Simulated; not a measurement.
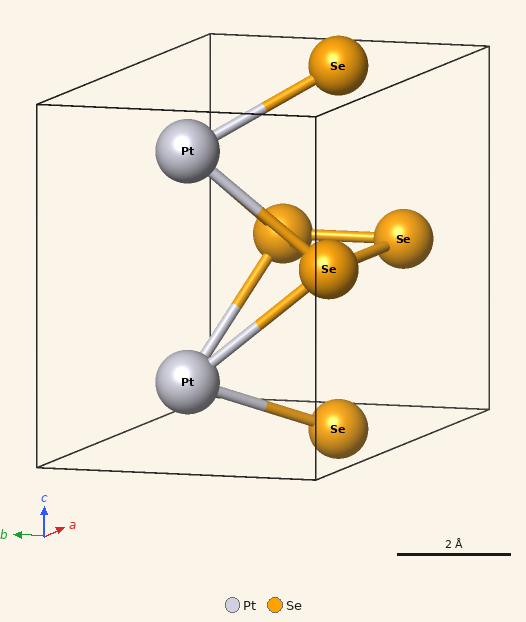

The structure (ball-and-stick view of the cell of the calculation, seen at an oblique angle). An atom can appear more than once, as a periodic image.

# Run report: PtSe2, single-point calculation

System: PtSe2 (6 atoms in the cell).
Method: DFT PBE, scalar-relativistic, plane waves, PAW, no spin polarisation.

The structure was made by a generator, so it may or may not be a known phase. Figures and captions count atoms from 1; the log counts them from 0 in places.

## The input
```yaml
crystal:
  lattice:
    - [5.01124236, 0.0, 0.0]
    - [-2.50562118, 4.33986319, 0.0]
    - [0.0, 0.0, 6.81360071]
  atoms:
    - { symbol: Pt, position: [0.33333333, 0.66666667, 0.18227041] }
    - { symbol: Pt, position: [0.33333333, 0.66666667, 0.81772959] }
    - { symbol: Se, position: [0.81062179, 0.18937821, 0.5] }
    - { symbol: Se, position: [0.81062179, 0.62124358, 0.5] }
    - { symbol: Se, position: [0.37875642, 0.18937821, 0.5] }
    - { symbol: Se, position: [0.66666667, 0.33333333, 0.0] }
basis:
  ecutwfc: 420
kpoints:
  mp_grid: { grid: [6, 6, 4] }
hamiltonian:
  xc: pbe
scf:
  occupations: { method: gaussian, width: 0.1 }
  lower_state_search: "off"
output:
  forces: true
  stress: true
  eigenvalues: true
```

Run on 1 thread of Arm Neoverse V1, 24 GiB of memory available, shared host.

Launched with:
```bash
dft run input.yaml --threads 1 --pin off --max-ram 2560MiB --backend cpu --events-out ev --progress --plain --runs-dir out
```

## What the program printed
```
Engine: dft, aarch64-unknown-linux-gnu
Pseudopotentials: kind: paw
Pseudopotential: Pt, paw, valence charge 18, recommended cutoff 420 eV (normal), Pt.paw
Pseudopotential: Se, paw, valence charge 16, recommended cutoff 420 eV (normal), Se.paw
Functional definition: PBE
  parameter kappa = 0.804
  parameter beta = 0.06672455060314922
  exchange = pbe_x(kappa = kappa, mu = beta*pi^2/3)
  correlation = pbe_c(beta = beta)
Crystal: 6 atoms, lattice volume = 148.183 Å³
Basis set: ecut = 420 eV, 2897 PW (Γ), exchange–correlation on 72×72×96 points (8 copies of the dense FFT grid, shifted against one another)
Bands: 60, of which v1, the nominal top of the filled ones, is band 50 counted from 1 (49 counted from 0)
Symmetry: 12 space group operations
Space group: P-6m2 (ITA 187), of the structure as read, at distance tolerance 5.3e-5 Å
k-points: 21 of 144 (time reversal used)
Non-local potential: Pt, projectors of the file, l = 0: 3, l = 1: 2, l = 2: 2, l = 3: 1
Non-local potential: Se, projectors of the file, l = 0: 2, l = 1: 2, l = 2: 3, l = 3: 1
PAW form: soft (Blöchl's): semilocal exchange-correlation on the pseudo side does not see the compensation charge
PAW one-centre angular grid: Pt, 590 points (default); XC on 64 Gauss nodes
PAW one-centre angular grid: Se, 590 points (default); XC on 64 Gauss nodes
Initial density: superposition of atomic densities (neutral atoms: chi_scale 0, normalization atom), corrected by the library's trained network
Initial wavefunctions: pseudopotential atomic-orbital guess
Functional: x = pbe(κ = 0.804, μ = 0.2195149727645171), c = pbe(β = 0.06672455060314922)
SCF iter   1: F=—  HF=-46914.391171 eV  |F-HF|=—  |Δ(HF+E_count)|=         —  Δρ=9.66e-3  dr2=1.54e-1  ethr=1.77e-3  ⟨swp⟩=5.8  Hψ=4519  notcnv=0  defer=9
preconditioner: auto → LDOS  [metal: Δε(μ)=0.030 eV  Ē_g=8.244 eV  σ=0.100 eV  W_gap=0.17  n_scr=40 (ndim 8)  ℏωp=20.2 eV  f_vac=0.100  D(μ)=7.72/eV (n_scr^D=72)  β→1.0]
SCF iter   2: F=—  HF=-46914.378660 eV  |F-HF|=—  |Δ(HF+E_count)|=   1.25e-2  Δρ=4.16e-3  dr2=2.06e-2  ethr=1.54e-4  ⟨swp⟩=2.9  Hψ=2483  notcnv=0  defer=65
SCF iter   3: F=—  HF=-46914.374459 eV  |F-HF|=—  |Δ(HF+E_count)|=   4.20e-3  Δρ=1.63e-3  dr2=5.39e-3  ethr=2.06e-5  ⟨swp⟩=2.0  Hψ=2299  notcnv=0  defer=65
SCF iter   4: F=—  HF=-46914.373811 eV  |F-HF|=—  |Δ(HF+E_count)|=   6.48e-4  Δρ=7.69e-4  dr2=1.26e-3  ethr=5.39e-6  ⟨swp⟩=1.9  Hψ=1280  notcnv=0  defer=65
SCF iter   5: F=—  HF=-46914.373671 eV  |F-HF|=—  |Δ(HF+E_count)|=   1.40e-4  Δρ=1.58e-4  dr2=6.86e-5  ethr=1.26e-6  ⟨swp⟩=1.4  Hψ=1197  notcnv=0  defer=65
SCF iter   6: F=—  HF=-46914.373640 eV  |F-HF|=—  |Δ(HF+E_count)|=   3.08e-5  Δρ=2.91e-5  dr2=1.45e-6  ethr=6.86e-8  ⟨swp⟩=2.0  Hψ=1576  notcnv=0  defer=65
SCF iter   7: F=—  HF=-46914.373640 eV  |F-HF|=—  |Δ(HF+E_count)|=   2.28e-7  Δρ=1.13e-5  dr2=3.93e-7  ethr=1.45e-9  ⟨swp⟩=2.0  Hψ=1747  notcnv=0  defer=65
SCF iter   8: F=-46914.373640 eV  HF=-46914.373640 eV  |F-HF|=6.74e-9  |Δ(HF+E_count)|=   1.53e-8  Δρ=3.16e-6  dr2=1.88e-8  ethr=1.00e-10  ⟨swp⟩=8.0  Hψ=5459  notcnv=0
SCF 1 converged in 8 iterations: F = -46914.373640 eV  dr2 = 1.88e-8
  greatest PAW one-centre occupation: 1.000 electrons in one spin orbital (limit 2), on the Pt atom at site 1 (counted from 0), in its partial waves of l = 0
```

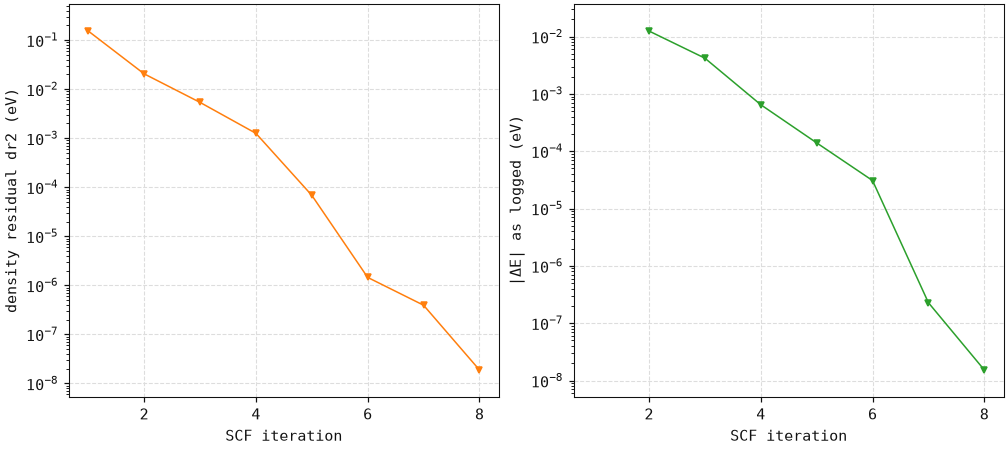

Convergence of the self-consistent field: density residual dr2 and size of the energy change against the SCF iteration. The residual falls at every step.

```
SCF converged after 8 iterations
Free energy (F): -46914.373640 eV
Harris-Foulkes:  -46914.373640 eV  (|F-HF|=6.74e-9)
Internal energy: -46914.326251 eV  (E = F + TS)
E sigma→0 (E₀):  -46914.349946 eV
Entropy (-TS):   -0.047389 eV (-7.898 meV/atom)
Fermi energy:    9.594122 eV
--- Per-component energies (eV) ---
  E_band       = -2212.482490
  E_kinetic    = 1748.435218
  E_local      = -15275.524294  (includes V_loc(G=0)·N_el)
  E_nonlocal   = -1970.192126
  E_hartree    = 6992.786153
  E_xc         = -934.737374
  E_vxc        = -990.336791  (∫ρ·V_xc dr)
  E_paw        = -26558.577491  (= ΣΔE_a)
  E_vpaw       = 289.569999  (= ΣTr[D̂ρ^β])
  E_aug_tail   = -0.001963  (compensation charges beyond the density's cutoff)
  E_ewald      = -10916.514374
  E_smearing   = -0.047389  (= −TS)
  E_closure    = -0.000000  (closes the sum)
  Σ components = -46914.373640   (vs F -46914.373640, Δ=0.00e0)
--- Forces (eV/Å), atoms counted from 1 ---
  atom   1  Pt    -0.00000000    -0.00000000     0.92447490
  atom   2  Pt    -0.00000000    -0.00000000    -0.92447490
  atom   3  Se     6.02113462    -3.47630369     0.00000000
  atom   4  Se     0.00000000     6.95260739     0.00000000
  atom   5  Se    -6.02113462    -3.47630369     0.00000000
  atom   6  Se     0.00000000     0.00000000     0.00000000
  max |Σ_I F_I| component: 1.38e-15 eV/Å
--- Stress (GPa, compression-positive) ---
        9.766471       0.000000      -0.000000
        0.000000       9.766471      -0.000000
       -0.000000      -0.000000      -0.966305
  P = ⅓ Tr σ = 6.1889 GPa (61.889 kbar)
--- Band table (eV; the first three rows and the last of 21) ---
  k-point 0: bands = ["-87.5305", "-87.5046", "-42.1650", "-41.7764", "-41.7055", "-41.7055", "-41.6660", "-41.6660", "-39.8235", "-39.7951", "-39.7951", "-39.6487", "-39.6487", "-39.5936", "-39.5803", "-39.5309", "-39.5309", "-39.5023", "-39.4848", "-39.4848", "-39.4685", "-39.4265", "-39.4265", "-38.5032", "-38.5032", "-38.3932", "-38.3932", "-38.3583", "-9.3105", "-2.7514", "-2.3898", "-2.3898", "0.5360", "2.9876", "3.4327", "3.4327", "5.6401", "6.3854", "6.3854", "7.4466", "7.4466", "7.5679", "7.5679", "7.9207", "8.4061", "8.7142", "8.7142", "9.7604", "9.7604", "9.8612", "9.8612", "10.0411", "11.7565", "12.0306", "13.8055", "14.8664", "14.8664", "15.5633", "15.5734", "15.5734"]
  k-point 1: bands = ["-87.5305", "-87.5046", "-42.1649", "-41.7765", "-41.7055", "-41.7055", "-41.6660", "-41.6660", "-39.8235", "-39.7951", "-39.7951", "-39.6487", "-39.6487", "-39.5936", "-39.5803", "-39.5309", "-39.5309", "-39.5023", "-39.4848", "-39.4848", "-39.4685", "-39.4265", "-39.4265", "-38.5032", "-38.5032", "-38.3932", "-38.3932", "-38.3583", "-9.3088", "-2.7816", "-2.3890", "-2.3890", "0.5402", "3.2038", "3.4476", "3.4476", "5.7725", "6.2611", "6.2611", "7.1254", "7.1254", "7.1832", "8.0146", "8.0146", "8.7482", "8.9613", "8.9613", "9.5865", "9.5865", "9.6522", "9.8554", "9.8554", "10.8306", "13.6826", "13.8057", "14.4042", "14.4042", "15.4253", "15.4253", "15.6134"]
  k-point 2: bands = ["-87.5305", "-87.5046", "-42.1647", "-41.7767", "-41.7055", "-41.7055", "-41.6660", "-41.6660", "-39.8235", "-39.7951", "-39.7951", "-39.6487", "-39.6487", "-39.5936", "-39.5803", "-39.5309", "-39.5309", "-39.5023", "-39.4848", "-39.4848", "-39.4685", "-39.4265", "-39.4265", "-38.5032", "-38.5032", "-38.3932", "-38.3932", "-38.3583", "-9.3070", "-2.8111", "-2.3881", "-2.3881", "0.5444", "3.4570", "3.4628", "3.4628", "5.9484", "6.1581", "6.1581", "6.6285", "6.9681", "6.9681", "8.3570", "8.3570", "8.9126", "9.0629", "9.2200", "9.2200", "9.3771", "9.3771", "9.7957", "9.7957", "10.7867", "13.8060", "14.0779", "14.0779", "14.7219", "15.4014", "15.4014", "15.7702"]
  k-point 20: bands = ["-87.5305", "-87.5046", "-42.1647", "-41.7767", "-41.7056", "-41.7055", "-41.6660", "-41.6660", "-39.8153", "-39.7909", "-39.7844", "-39.6551", "-39.6506", "-39.5910", "-39.5904", "-39.5318", "-39.5290", "-39.4993", "-39.4866", "-39.4858", "-39.4698", "-39.4315", "-39.4288", "-38.5032", "-38.5032", "-38.3932", "-38.3932", "-38.3583", "-8.9180", "-4.3730", "-3.0520", "-2.6974", "4.0330", "4.2152", "4.2197", "5.0606", "5.0914", "6.0601", "6.2381", "6.4761", "7.1762", "7.2887", "7.7788", "8.1829", "8.4695", "8.6867", "8.7255", "8.7733", "8.9131", "9.0912", "9.6817", "10.2192", "10.7514", "11.4309", "11.6030", "13.0150", "14.3744", "15.2682", "15.8259", "16.5147"]
```

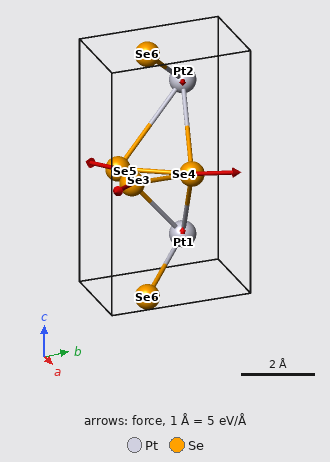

Forces on the atoms as red arrows (ball-and-stick view of the cell of the calculation, seen slightly off an axis; atoms are numbered from 1 in the order of the input). The largest act on Se3, Se4, Se5 (6.95 eV/Å). The geometry is not a stationary point of this energy.

## Summary

| quantity | value |
| --- | --- |
| outcome | converged |
| space group (tolerance 0.01 Å) | P-6m2 (187) |
| electrons treated | 100 |
| free energy | −46914.3736 eV |
| Fermi energy | 9.594 eV |
| gap on the k-point mesh | none (metallic) |
| pressure | 6.19 GPa |
| largest force (length of the vector) | 6.953 eV/Å |
| wall time | 18 s |
| peak memory | 0.43 GiB |

## Notes

Spin–orbit coupling is left out, which matters for Pt.
